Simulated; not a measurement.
# Run report: Ac$_{3}$Se$_{4}$, geometry relaxation (part 1 of 2)

- system: Ac$_{3}$Se$_{4}$ (slab, 7 atoms in the cell)
- method: DFT PBE, scalar-relativistic, plane waves, PAW, no spin polarisation

It belongs to a series of runs on one base structure; here: (1 0 0) slab, atoms relaxed.

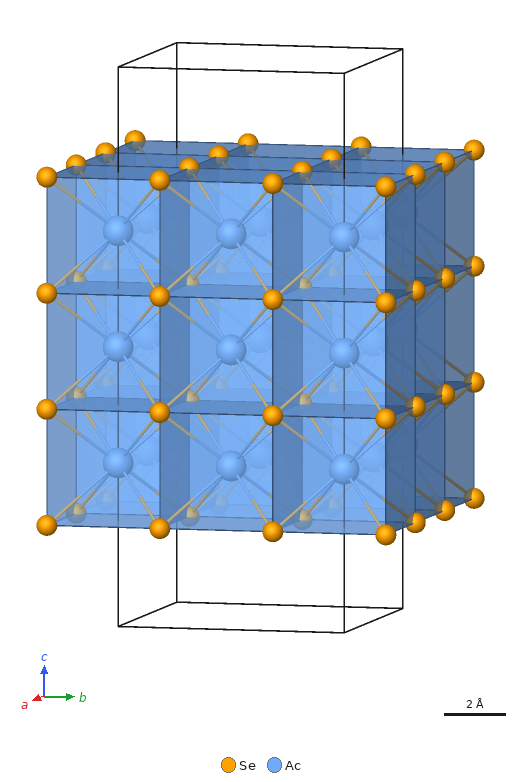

Figure 1. The input geometry (polyhedral view of the 2 × 2 repeat of the cell, with the vacuum cut short, seen slightly off an axis; polyhedra are completed across the faces of the cell).

Input:
```yaml
crystal:
  lattice:
    - [3.8462791477, 0.0, 0.0]
    - [0.0, 3.8462791477, 0.0]
    - [0.0, 0.0, 26.5388374431]
  atoms:
    - { symbol: Se, position: [0.5, 0.5, 0.2826046927] }
    - { symbol: Ac, position: [0.0, 0.0, 0.3550697951] }
    - { symbol: Se, position: [0.5, 0.5, 0.4275348976] }
    - { symbol: Ac, position: [0.0, 0.0, 0.5] }
    - { symbol: Se, position: [0.5, 0.5, 0.5724651024] }
    - { symbol: Ac, position: [0.0, 0.0, 0.6449302049] }
    - { symbol: Se, position: [0.5, 0.5, 0.7173953073] }
basis:
  ecutwfc: 600
  ecutrho_ratio: 5
kpoints:
  mp_grid: { grid: [9, 9, 1] }
hamiltonian:
  xc: pbe
scf:
  occupations: { method: gaussian, width: 0.1 }
output:
  forces: true
  eigenvalues: true
  write_density: true
  write_potential: true
  elf: true
  volumetric_format: npy
relax:
  adjacent_minimum: "off"
  f_tol: 0.02
  max_steps: 60
efield:
  axis: 3
  dipole_correction: true
  ramp_width: 0.04
```

Command:
```bash
dft run input.yaml --threads 2 --pin off --max-ram 4096MiB --backend cpu --events-out ev --progress --plain --runs-dir out
```

The program's output:
```
Engine: dft, aarch64-unknown-linux-gnu
Pseudopotentials: kind: paw
Pseudopotential: Se, paw, valence charge 16, recommended cutoff 420 eV (normal), Se.paw
Pseudopotential: Ac, paw, valence charge 21, recommended cutoff 590 eV (normal), Ac.paw
Functional definition: PBE
  parameter kappa = 0.804
  parameter beta = 0.06672455060314922
  exchange = pbe_x(kappa = kappa, mu = beta*pi^2/3)
  correlation = pbe_c(beta = beta)
Crystal: 7 atoms, lattice volume = 392.612 Å³
Basis set: ecut = 600 eV, 13123 PW (Γ), exchange–correlation on 72×72×480 points (8 copies of the dense FFT grid, shifted against one another)
Bands: 77, of which v1, the nominal top of the filled ones, is band 64 counted from 1 (63 counted from 0)
Symmetry: 8 space group operations
k-points: 15 of 81
Non-local potential: Se, projectors of the file, l = 0: 2, l = 1: 2, l = 2: 3, l = 3: 1
Non-local potential: Ac, projectors of the file, l = 0: 3, l = 1: 3, l = 2: 3, l = 3: 3
PAW form: soft (Blöchl's): semilocal exchange-correlation on the pseudo side does not see the compensation charge
PAW one-centre angular grid: Se, 590 points (default); XC on 64 Gauss nodes
PAW one-centre angular grid: Ac, 590 points (default); XC on 64 Gauss nodes
Initial density: superposition of atomic densities (neutral atoms: chi_scale 0, normalization atom)
Initial wavefunctions: pseudopotential atomic-orbital guess
Functional: x = pbe(κ = 0.804, μ = 0.2195149727645171), c = pbe(β = 0.06672455060314922)
SCF iter   1: F=—  HF=-69991.802597 eV  |F-HF|=—  |Δ(HF+E_count)|=         —  Δρ=2.11e-2  dr2=9.37e0  ethr=3.10e-3  p=0.000 e·Å  D=4.11e-14 V/Å  ΔV_dip=-0.00 eV  dr2_dipole=4.65e-7  V_vac-E_F(+/−)=5.82/5.82 eV  ⟨swp⟩=14.5  Hψ=6020  notcnv=0  defer=2
efield: sawtooth ramp at fractional position 0.9800 (placed from the atoms, in the widest stretch of the axis that holds none; the zero of the levels goes with the place), width 0.0400; the density the first Hamiltonian is built on has a dipole p = 0.000 e·Å; the dipole correction subtracts the counter field D = 4.11e-14 V/Å, which shifts the + side's vacuum level by -0.00 eV against the − side's; the planar-averaged density in the ramp window peaks in size at 2.9e-6 e/Å³
preconditioner: auto → LDOS  [metal: Δε(μ)=0.038 eV  Ē_g=11.593 eV  σ=0.100 eV  W_gap=0.21  n_scr=70 (ndim 8)  ℏωp=13.4 eV  f_vac=0.459  D(μ)=4.21/eV (n_scr^D=10)  β→1.0]
SCF iter   2: F=—  HF=-69991.481036 eV  |F-HF|=—  |Δ(HF+E_count)|=   3.22e-1  Δρ=2.71e-2  dr2=1.83e1  ethr=3.10e-3  p=-0.000 e·Å  D=-2.25e-4 V/Å  ΔV_dip=0.01 eV  dr2_dipole=6.50e-4  V_vac-E_F(+/−)=6.02/6.01 eV  ⟨swp⟩=4.5  Hψ=2042  notcnv=0  defer=83
SCF iter   3: F=—  HF=-69990.474955 eV  |F-HF|=—  |Δ(HF+E_count)|=    1.01e0  Δρ=6.25e-3  dr2=1.50e0  ethr=3.10e-3  p=-0.000 e·Å  D=-1.67e-4 V/Å  ΔV_dip=0.00 eV  dr2_dipole=1.19e-6  V_vac-E_F(+/−)=5.85/5.84 eV  ⟨swp⟩=3.1  Hψ=1770  notcnv=0  defer=89
SCF iter   4: F=—  HF=-69990.426481 eV  |F-HF|=—  |Δ(HF+E_count)|=   4.85e-2  Δρ=4.18e-3  dr2=5.81e-1  ethr=1.18e-3  p=0.000 e·Å  D=1.56e-4 V/Å  ΔV_dip=-0.00 eV  dr2_dipole=1.25e-5  V_vac-E_F(+/−)=6.04/6.04 eV  ⟨swp⟩=2.3  Hψ=1331  notcnv=0  defer=92
SCF iter   5: F=—  HF=-69990.379238 eV  |F-HF|=—  |Δ(HF+E_count)|=   4.72e-2  Δρ=1.04e-3  dr2=7.25e-3  ethr=4.58e-4  p=0.000 e·Å  D=1.26e-6 V/Å  ΔV_dip=-0.00 eV  dr2_dipole=4.65e-5  V_vac-E_F(+/−)=6.16/6.16 eV  ⟨swp⟩=2.3  Hψ=1405  notcnv=0  defer=89
SCF iter   6: F=—  HF=-69990.379752 eV  |F-HF|=—  |Δ(HF+E_count)|=   5.13e-4  Δρ=5.49e-4  dr2=1.40e-2  ethr=5.71e-6  p=0.000 e·Å  D=5.90e-5 V/Å  ΔV_dip=-0.00 eV  dr2_dipole=3.98e-5  V_vac-E_F(+/−)=6.15/6.16 eV  ⟨swp⟩=2.9  Hψ=1954  notcnv=0  defer=89
SCF iter   7: F=—  HF=-69990.379834 eV  |F-HF|=—  |Δ(HF+E_count)|=   8.23e-5  Δρ=3.38e-4  dr2=3.65e-3  ethr=5.71e-6  p=-0.000 e·Å  D=-2.56e-5 V/Å  ΔV_dip=0.00 eV  dr2_dipole=1.68e-6  V_vac-E_F(+/−)=6.16/6.16 eV  ⟨swp⟩=2.0  Hψ=1177  notcnv=0  defer=89
SCF iter   8: F=—  HF=-69990.379816 eV  |F-HF|=—  |Δ(HF+E_count)|=   1.82e-5  Δρ=1.52e-4  dr2=6.80e-4  ethr=2.88e-6  p=-0.000 e·Å  D=-1.51e-5 V/Å  ΔV_dip=0.00 eV  dr2_dipole=1.65e-6  V_vac-E_F(+/−)=6.15/6.15 eV  ⟨swp⟩=1.0  Hψ=1085  notcnv=0  defer=89
SCF iter   9: F=—  HF=-69990.379819 eV  |F-HF|=—  |Δ(HF+E_count)|=   3.36e-6  Δρ=4.78e-5  dr2=4.39e-5  ethr=5.35e-7  p=-0.000 e·Å  D=-5.82e-6 V/Å  ΔV_dip=0.00 eV  dr2_dipole=3.66e-7  V_vac-E_F(+/−)=6.15/6.15 eV  ⟨swp⟩=1.6  Hψ=1172  notcnv=0  defer=89
SCF iter  10: F=-69990.379822 eV  HF=-69990.379823 eV  |F-HF|=3.91e-7  |Δ(HF+E_count)|=   3.78e-6  Δρ=1.18e-5  dr2=1.31e-6  ethr=7.87e-9  p=-0.000 e·Å  D=-6.60e-7 V/Å  ΔV_dip=0.00 eV  dr2_dipole=1.74e-8  V_vac-E_F(+/−)=6.15/6.15 eV  ⟨swp⟩=31.3  Hψ=14462  notcnv=0
SCF 1 converged in 10 iterations: F = -69990.379822 eV  dr2 = 1.31e-6
  greatest PAW one-centre occupation: 1.000 electrons in one spin orbital (limit 2), on the Se atom at site 4 (counted from 0), in its partial waves of l = 2
relax step   1: F+E_penalty+E_count = -69990.37982240 eV  Δ(F+E_penalty+E_count) = +0.000e0 eV  max|allowed force component| = 2.949e0 eV/Å  Δτ_max = 0.0000 Å  (10 SCF iters, dr2 threshold 1.00e-5 eV, accepted)
Initial density: handed on by an earlier stage of this run
Initial wavefunctions: those handed on with the density
iter 1 solved again at ethr=4.38e-4 eV; its pass at ethr=3.10e-3 eV (dr2=5.56e-1 eV) is discarded
SCF iter   1: F=—  HF=-69991.764474 eV  |F-HF|=—  |Δ(HF+E_count)|=         —  Δρ=5.16e-3  dr2=5.27e-1  ethr=4.38e-4  p=-0.000 e·Å  D=-6.60e-7 V/Å  ΔV_dip=0.00 eV  dr2_dipole=1.05e-9  V_vac-E_F(+/−)=6.03/6.03 eV  ⟨swp⟩=1.0  Hψ=4791  notcnv=0  defer=67
efield: sawtooth ramp at fractional position 0.9800 (handed on by an earlier solve), width 0.0400; the density the first Hamiltonian is built on has a dipole p = -0.000 e·Å; the dipole correction subtracts the counter field D = -6.60e-7 V/Å, which shifts the + side's vacuum level by +0.00 eV against the − side's; the planar-averaged density in the ramp window peaks in size at 2.7e-6 e/Å³
preconditioner: auto → LDOS  [metal: Δε(μ)=0.057 eV  Ē_g=11.399 eV  σ=0.100 eV  W_gap=0.30  n_scr=70 (ndim 8)  ℏωp=13.4 eV  f_vac=0.472  D(μ)=4.23/eV (n_scr^D=10)  β→1.0]
SCF iter   2: F=—  HF=-69991.777430 eV  |F-HF|=—  |Δ(HF+E_count)|=   1.30e-2  Δρ=3.89e-3  dr2=3.78e-1  ethr=4.15e-4  p=-0.000 e·Å  D=-5.67e-6 V/Å  ΔV_dip=0.00 eV  dr2_dipole=5.75e-10  V_vac-E_F(+/−)=4.85/4.85 eV  ⟨swp⟩=3.2  Hψ=1501  notcnv=0  defer=67
SCF iter   3: F=—  HF=-69991.711290 eV  |F-HF|=—  |Δ(HF+E_count)|=   6.61e-2  Δρ=1.19e-3  dr2=2.52e-2  ethr=2.97e-4  p=-0.000 e·Å  D=-5.18e-7 V/Å  ΔV_dip=0.00 eV  dr2_dipole=6.84e-12  V_vac-E_F(+/−)=5.54/5.54 eV  ⟨swp⟩=2.4  Hψ=1575  notcnv=0  defer=101
SCF iter   4: F=—  HF=-69991.709221 eV  |F-HF|=—  |Δ(HF+E_count)|=   2.07e-3  Δρ=4.14e-4  dr2=1.70e-3  ethr=1.98e-5  p=-0.000 e·Å  D=-8.07e-7 V/Å  ΔV_dip=0.00 eV  dr2_dipole=4.28e-11  V_vac-E_F(+/−)=5.45/5.45 eV  ⟨swp⟩=2.9  Hψ=1328  notcnv=0  defer=101
SCF iter   5: F=—  HF=-69991.709230 eV  |F-HF|=—  |Δ(HF+E_count)|=   9.65e-6  Δρ=1.65e-4  dr2=2.03e-4  ethr=1.34e-6  p=-0.000 e·Å  D=-9.96e-8 V/Å  ΔV_dip=0.00 eV  dr2_dipole=3.59e-11  V_vac-E_F(+/−)=5.44/5.44 eV  ⟨swp⟩=2.6  Hψ=1459  notcnv=0  defer=102
SCF iter   6: F=-69991.709304 eV  HF=-69991.709299 eV  |F-HF|=5.94e-6  |Δ(HF+E_count)|=   6.81e-5  Δρ=6.06e-5  dr2=1.48e-5  ethr=7.87e-8  p=-0.000 e·Å  D=-1.34e-6 V/Å  ΔV_dip=0.00 eV  dr2_dipole=1.89e-11  V_vac-E_F(+/−)=5.44/5.44 eV  ⟨swp⟩=26.7  Hψ=14296  notcnv=0
SCF 2 converged in 6 iterations: F = -69991.709304 eV  dr2 = 1.48e-5
relax step   2: F+E_penalty+E_count = -69991.70930447 eV  Δ(F+E_penalty+E_count) = -1.329e0 eV  max|allowed force component| = 1.281e0 eV/Å  Δτ_max = 0.1950 Å  (6 SCF iters, dr2 threshold 1.00e-4 eV, accepted)
SCF iter   1: F=—  HF=-69991.964286 eV  |F-HF|=—  |Δ(HF+E_count)|=         —  Δρ=4.53e-3  dr2=3.60e-1  ethr=2.68e-3  p=-0.000 e·Å  D=-1.34e-6 V/Å  ΔV_dip=0.00 eV  dr2_dipole=1.85e-10  V_vac-E_F(+/−)=5.36/5.36 eV  ⟨swp⟩=6.5  Hψ=3344  notcnv=0  defer=77
efield: sawtooth ramp at fractional position 0.9800 (handed on by an earlier solve), width 0.0400; the density the first Hamiltonian is built on has a dipole p = -0.000 e·Å; the dipole correction subtracts the counter field D = -1.34e-6 V/Å, which shifts the + side's vacuum level by +0.00 eV against the − side's; the planar-averaged density in the ramp window peaks in size at 2.1e-6 e/Å³
preconditioner: auto → LDOS  [metal: Δε(μ)=0.053 eV  Ē_g=11.522 eV  σ=0.100 eV  W_gap=0.28  n_scr=70 (ndim 8)  ℏωp=13.4 eV  f_vac=0.474  D(μ)=2.64/eV (n_scr^D=8)  β→1.0]
SCF iter   2: F=—  HF=-69992.005370 eV  |F-HF|=—  |Δ(HF+E_count)|=   4.11e-2  Δρ=3.61e-3  dr2=4.19e-1  ethr=2.84e-4  p=0.000 e·Å  D=1.01e-5 V/Å  ΔV_dip=-0.00 eV  dr2_dipole=2.51e-9  V_vac-E_F(+/−)=4.12/4.12 eV  ⟨swp⟩=3.3  Hψ=1734  notcnv=0  defer=106
SCF iter   3: F=—  HF=-69991.935856 eV  |F-HF|=—  |Δ(HF+E_count)|=   6.95e-2  Δρ=8.85e-4  dr2=8.90e-3  ethr=2.84e-4  p=0.000 e·Å  D=2.30e-6 V/Å  ΔV_dip=-0.00 eV  dr2_dipole=4.07e-10  V_vac-E_F(+/−)=4.74/4.74 eV  ⟨swp⟩=2.5  Hψ=1339  notcnv=0  defer=106
SCF iter   4: F=—  HF=-69991.936095 eV  |F-HF|=—  |Δ(HF+E_count)|=   2.40e-4  Δρ=3.76e-4  dr2=8.73e-4  ethr=7.00e-6  p=0.000 e·Å  D=2.86e-6 V/Å  ΔV_dip=-0.00 eV  dr2_dipole=2.76e-14  V_vac-E_F(+/−)=4.79/4.79 eV  ⟨swp⟩=2.1  Hψ=1573  notcnv=0  defer=101
SCF iter   5: F=—  HF=-69991.936174 eV  |F-HF|=—  |Δ(HF+E_count)|=   7.89e-5  Δρ=1.19e-4  dr2=1.36e-4  ethr=6.88e-7  p=0.000 e·Å  D=1.01e-8 V/Å  ΔV_dip=-0.00 eV  dr2_dipole=1.38e-10  V_vac-E_F(+/−)=4.80/4.80 eV  ⟨swp⟩=2.1  Hψ=1534  notcnv=0  defer=101
SCF iter   6: F=-69991.936165 eV  HF=-69991.936170 eV  |F-HF|=4.70e-6  |Δ(HF+E_count)|=   4.76e-6  Δρ=4.12e-5  dr2=1.34e-5  ethr=7.87e-8  p=0.000 e·Å  D=2.47e-6 V/Å  ΔV_dip=-0.00 eV  dr2_dipole=3.99e-11  V_vac-E_F(+/−)=4.80/4.80 eV  ⟨swp⟩=25.0  Hψ=13220  notcnv=0
SCF 3 converged in 6 iterations: F = -69991.936165 eV  dr2 = 1.34e-5
  greatest PAW one-centre occupation: 1.000 electrons in one spin orbital (limit 2), on the Se atom at site 6 (counted from 0), in its partial waves of l = 2
relax step   3: F+E_penalty+E_count = -69991.93616489 eV  Δ(F+E_penalty+E_count) = -2.269e-1 eV  max|allowed force component| = 2.919e-1 eV/Å  Δτ_max = 0.1742 Å  (6 SCF iters, dr2 threshold 1.00e-4 eV, accepted)
SCF iter   1: F=—  HF=-69991.957968 eV  |F-HF|=—  |Δ(HF+E_count)|=         —  Δρ=1.36e-3  dr2=3.42e-2  ethr=3.22e-4  p=0.000 e·Å  D=2.47e-6 V/Å  ΔV_dip=-0.00 eV  dr2_dipole=7.93e-11  V_vac-E_F(+/−)=4.78/4.78 eV  ⟨swp⟩=3.4  Hψ=1908  notcnv=0  defer=111
efield: sawtooth ramp at fractional position 0.9800 (handed on by an earlier solve), width 0.0400; the density the first Hamiltonian is built on has a dipole p = 0.000 e·Å; the dipole correction subtracts the counter field D = 2.47e-6 V/Å, which shifts the + side's vacuum level by -0.00 eV against the − side's; the planar-averaged density in the ramp window peaks in size at 1.1e-6 e/Å³
preconditioner: auto → LDOS  [metal: Δε(μ)=0.027 eV  Ē_g=11.505 eV  σ=0.100 eV  W_gap=0.15  n_scr=70 (ndim 8)  ℏωp=13.4 eV  f_vac=0.473  D(μ)=2.99/eV (n_scr^D=8)  β→1.0]
SCF iter   2: F=—  HF=-69991.966762 eV  |F-HF|=—  |Δ(HF+E_count)|=   8.79e-3  Δρ=1.72e-3  dr2=8.47e-2  ethr=2.69e-5  p=-0.000 e·Å  D=-8.86e-6 V/Å  ΔV_dip=0.00 eV  dr2_dipole=2.60e-9  V_vac-E_F(+/−)=5.15/5.15 eV  ⟨swp⟩=3.0  Hψ=1821  notcnv=0  defer=107
SCF iter   3: F=—  HF=-69991.952352 eV  |F-HF|=—  |Δ(HF+E_count)|=   1.44e-2  Δρ=3.59e-4  dr2=1.63e-3  ethr=2.69e-5  p=0.000 e·Å  D=3.80e-7 V/Å  ΔV_dip=-0.00 eV  dr2_dipole=3.27e-11  V_vac-E_F(+/−)=4.85/4.85 eV  ⟨swp⟩=2.3  Hψ=1433  notcnv=0  defer=107
SCF iter   4: F=—  HF=-69991.952368 eV  |F-HF|=—  |Δ(HF+E_count)|=   1.66e-5  Δρ=7.32e-5  dr2=7.75e-5  ethr=1.28e-6  p=-0.000 e·Å  D=-2.50e-7 V/Å  ΔV_dip=0.00 eV  dr2_dipole=3.06e-12  V_vac-E_F(+/−)=4.88/4.88 eV  ⟨swp⟩=2.6  Hψ=1470  notcnv=0  defer=107
SCF iter   5: F=—  HF=-69991.952364 eV  |F-HF|=—  |Δ(HF+E_count)|=   4.51e-6  Δρ=3.59e-5  dr2=1.03e-5  ethr=6.10e-8  p=-0.000 e·Å  D=-3.66e-7 V/Å  ΔV_dip=0.00 eV  dr2_dipole=2.66e-12  V_vac-E_F(+/−)=4.88/4.88 eV  ⟨swp⟩=2.3  Hψ=1637  notcnv=0  defer=107
SCF iter   6: F=-69991.952362 eV  HF=-69991.952363 eV  |F-HF|=2.91e-7  |Δ(HF+E_count)|=   1.35e-6  Δρ=1.51e-5  dr2=1.82e-6  ethr=4.19e-9  p=-0.000 e·Å  D=-2.28e-7 V/Å  ΔV_dip=0.00 eV  dr2_dipole=1.33e-13  V_vac-E_F(+/−)=4.88/4.88 eV  ⟨swp⟩=26.0  Hψ=13158  notcnv=0
SCF 4 converged in 6 iterations: F = -69991.952362 eV  dr2 = 1.82e-6
relax step   4: F+E_penalty+E_count = -69991.95236226 eV  Δ(F+E_penalty+E_count) = -1.620e-2 eV  max|allowed force component| = 2.062e-2 eV/Å  Δτ_max = 0.0645 Å  (6 SCF iters, dr2 threshold 5.33e-6 eV, accepted)
SCF iter   1: F=—  HF=-69991.952281 eV  |F-HF|=—  |Δ(HF+E_count)|=         —  Δρ=1.87e-4  dr2=2.99e-4  ethr=4.56e-6  p=-0.000 e·Å  D=-2.28e-7 V/Å  ΔV_dip=0.00 eV  dr2_dipole=7.58e-12  V_vac-E_F(+/−)=4.88/4.88 eV  ⟨swp⟩=2.5  Hψ=1797  notcnv=0  defer=107
efield: sawtooth ramp at fractional position 0.9800 (handed on by an earlier solve), width 0.0400; the density the first Hamiltonian is built on has a dipole p = -0.000 e·Å; the dipole correction subtracts the counter field D = -2.28e-7 V/Å, which shifts the + side's vacuum level by +0.00 eV against the − side's; the planar-averaged density in the ramp window peaks in size at 5.9e-7 e/Å³
preconditioner: auto → LDOS  [metal: Δε(μ)=0.004 eV  Ē_g=11.497 eV  σ=0.100 eV  W_gap=0.03  n_scr=70 (ndim 8)  ℏωp=13.4 eV  f_vac=0.473  D(μ)=2.94/eV (n_scr^D=8)  β→1.0]
SCF iter   2: F=—  HF=-69991.952337 eV  |F-HF|=—  |Δ(HF+E_count)|=   5.59e-5  Δρ=1.33e-4  dr2=4.47e-4  ethr=2.36e-7  p=0.000 e·Å  D=4.74e-7 V/Å  ΔV_dip=-0.00 eV  dr2_dipole=5.29e-12  V_vac-E_F(+/−)=4.86/4.86 eV  ⟨swp⟩=2.9  Hψ=1693  notcnv=0  defer=107
SCF iter   3: F=—  HF=-69991.952271 eV  |F-HF|=—  |Δ(HF+E_count)|=   6.61e-5  Δρ=5.45e-5  dr2=6.04e-5  ethr=2.36e-7  p=-0.000 e·Å  D=-2.30e-7 V/Å  ΔV_dip=0.00 eV  dr2_dipole=2.12e-12  V_vac-E_F(+/−)=4.89/4.89 eV  ⟨swp⟩=2.3  Hψ=1354  notcnv=0  defer=107
SCF iter   4: F=—  HF=-69991.952567 eV  |F-HF|=—  |Δ(HF+E_count)|=   2.96e-4  Δρ=1.14e-5  dr2=1.47e-6  ethr=4.75e-8  p=-0.000 e·Å  D=-6.30e-8 V/Å  ΔV_dip=0.00 eV  dr2_dipole=2.10e-15  V_vac-E_F(+/−)=4.88/4.88 eV  ⟨swp⟩=2.0  Hψ=1258  notcnv=0  defer=107
SCF iter   5: F=—  HF=-69991.952567 eV  |F-HF|=—  |Δ(HF+E_count)|=   2.50e-7  Δρ=4.33e-6  dr2=1.13e-7  ethr=1.15e-9  p=-0.000 e·Å  D=-4.35e-8 V/Å  ΔV_dip=0.00 eV  dr2_dipole=2.43e-13  V_vac-E_F(+/−)=4.88/4.88 eV  ⟨swp⟩=3.0  Hψ=1506  notcnv=0  defer=107
SCF iter   6: F=-69991.952567 eV  HF=-69991.952567 eV  |F-HF|=3.27e-9  |Δ(HF+E_count)|=   1.78e-8  Δρ=1.29e-6  dr2=8.64e-9  ethr=7.87e-11  p=-0.000 e·Å  D=-4.58e-8 V/Å  ΔV_dip=0.00 eV  dr2_dipole=1.28e-14  V_vac-E_F(+/−)=4.88/4.88 eV  ⟨swp⟩=20.3  Hψ=9971  notcnv=0
SCF 5 converged in 6 iterations: F = -69991.952567 eV  dr2 = 8.64e-9
  Residual-converged pass: ⟨swp⟩=1.1  Hψ=1216  notcnv=0  max |occ|·‖R‖ = 7.0e-9 eV (tolerance 1.0e-8 eV)  dr2=8.64e-9  dr2_onsite=1.35e-9  max |Δocc| = 8.3e-12
  greatest PAW one-centre occupation: 1.000 electrons in one spin orbital (limit 2), on the Se atom at site 0 (counted from 0), in its partial waves of l = 2
relax step   5: F+E_penalty+E_count = -69991.95256668 eV  Δ(F+E_penalty+E_count) = -2.044e-4 eV  max|allowed force component| = 7.393e-3 eV/Å  Δτ_max = 0.0058 Å  (6 SCF iters, accepted)
```

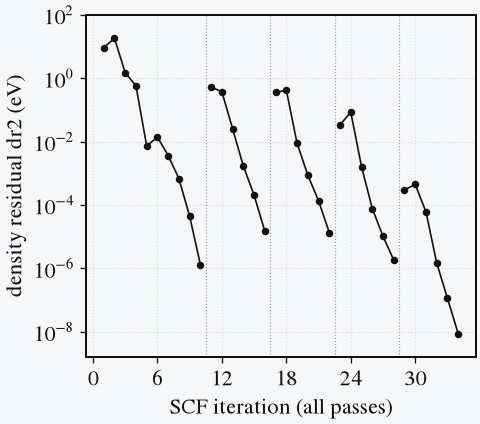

Figure 2. Convergence of the self-consistent field: density residual dr2 against the SCF iteration. The dotted lines part the SCF passes of the relaxation: geometry steps, rejected trials and re-solves on a re-selected basis. The 5 passes take 6 to 10 iterations each, 34 in all.

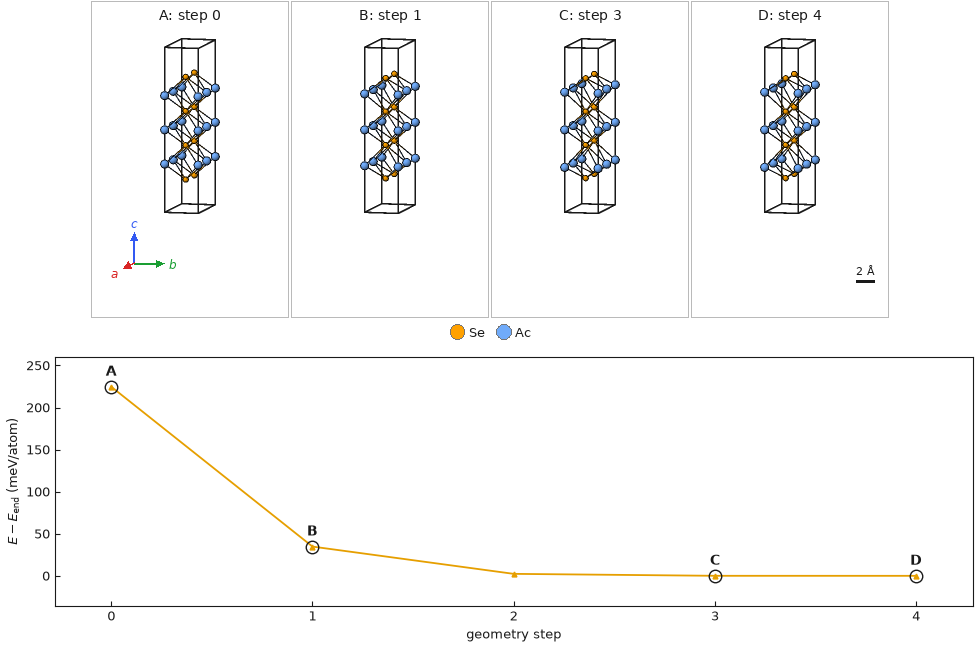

Figure 3. Frames of the relaxation (ball-and-stick view of the 2 × 1 repeat of the cell, with the vacuum cut short, seen slightly off an axis) above the curves, on which the letters mark them (the first geometry is step 0 here and step 1 in the log).

The PBE relaxation behind this (7 atoms in its input) took 8.2 min of wall time on 2 threads of Arm Neoverse N1, with a peak memory of 1.8 GiB. The host was shared, and the program was a development build.
